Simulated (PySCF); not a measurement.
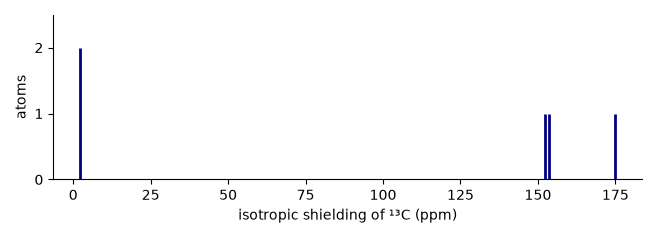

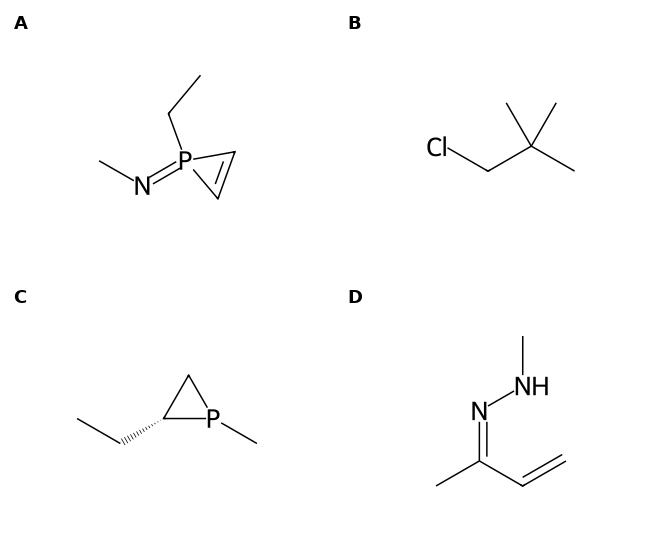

The sticks are computed shieldings of one of the molecules, for one fixed geometry (GFN2-xTB) with near-equal lines merged to their mean. Low shielding means a high chemical shift. Method: GIAO PBE0/pcSseg-1 NMR shielding, non-relativistic, gas phase (PySCF 2.14.0).

Which molecule gives this pattern?

A, `CCP1(=NC)C=C1`. Its 5 C atoms give lines at 2.2 (2 atoms), 152.1, 153.4, 174.9 ppm.

The geometry is semi-empirical. Around P such bond lengths and angles can be off by a tenth of an ångström or more and by several degrees, and values that hang on the shape move with them.

Run times: 4 timed runs behind this (PBE0/pcSseg-1 NMR shielding; inputs of 17 atoms) needed 48 to 65 s of wall time each, on one thread (processor not recorded).
